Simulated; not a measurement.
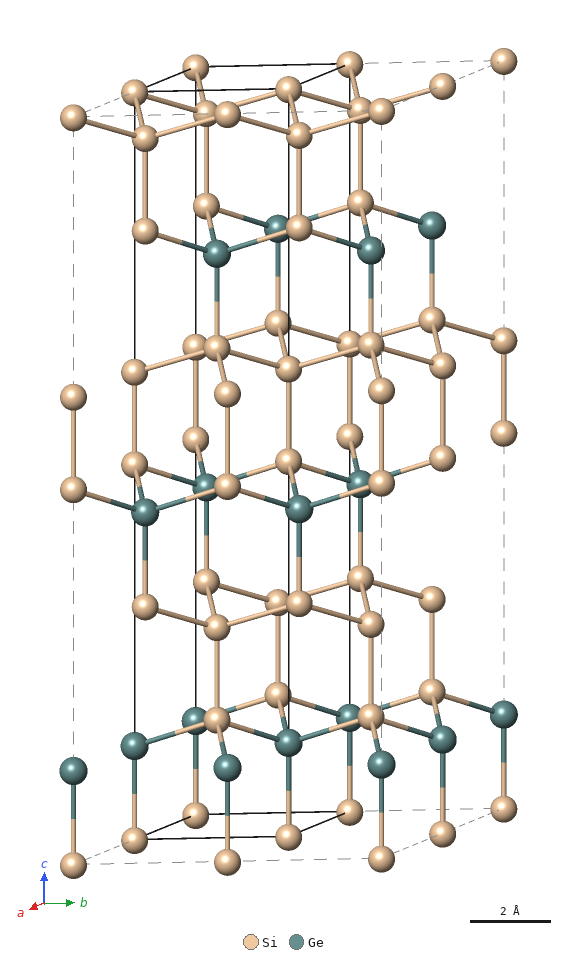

An orthographic ball-and-stick view of the structure, slightly off an axis. Solid lines give the conventional unit cell, repeated here 2×2×1 times.

Si₃Ge, space group R3m (No. 160), a = 3.89 Å, b = 3.89 Å, c = 19.02 Å, α = 90.00°, β = 90.00°, γ = 120.00°.

Results below were computed with difference of finished runs, DFT, r2SCAN, plane waves, PAW; the settings were E_cut = 500 eV.

### How large a gap does the method give, if there is one?

A semiconductor at this level, with a gap of 0.72 eV.

It goes back to a structure type filled with these elements by a generator (whether the compound takes this form wasn't checked). Earlier steps of the study may have refined or changed the cell and positions. It went into a calculation with the program.
